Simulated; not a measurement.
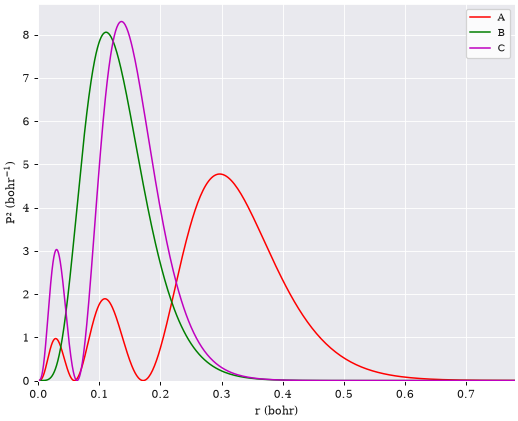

The Np⁵⁷⁺ ion in the configuration [Kr]. All numbers are computed, not measured: scalar-relativistic Kohn-Sham, PBE, spin-polarised, spherical densities, finite nucleus (the in-house radial solver).

```
Z 93
configuration [He] 2s2 2p3 2p3 3s2 3p6 3d10 4s2 4p6
relativity scalar-relativistic
functional pbe,pbe
spin polarised
nucleus finite rms 5.7436 fm
c 137.035999084
```

The plot shows the radial probability densities P² of 4p, 3d and 3p.

> Which curve belongs to which orbital?

A is 4p; B is 3d; C is 3p. 3d: outer maximum at 0.111 bohr, ⟨r⟩ = 0.133 bohr, 0 nodes, eigenvalue −6806 eV; 3p: outer maximum at 0.136 bohr, ⟨r⟩ = 0.147 bohr, 1 node, eigenvalue −7689 eV; 4p: outer maximum at 0.297 bohr, ⟨r⟩ = 0.300 bohr, 2 nodes, eigenvalue −3774 eV.

The run behind this took 0.18 s of wall time on one thread (processor not recorded).
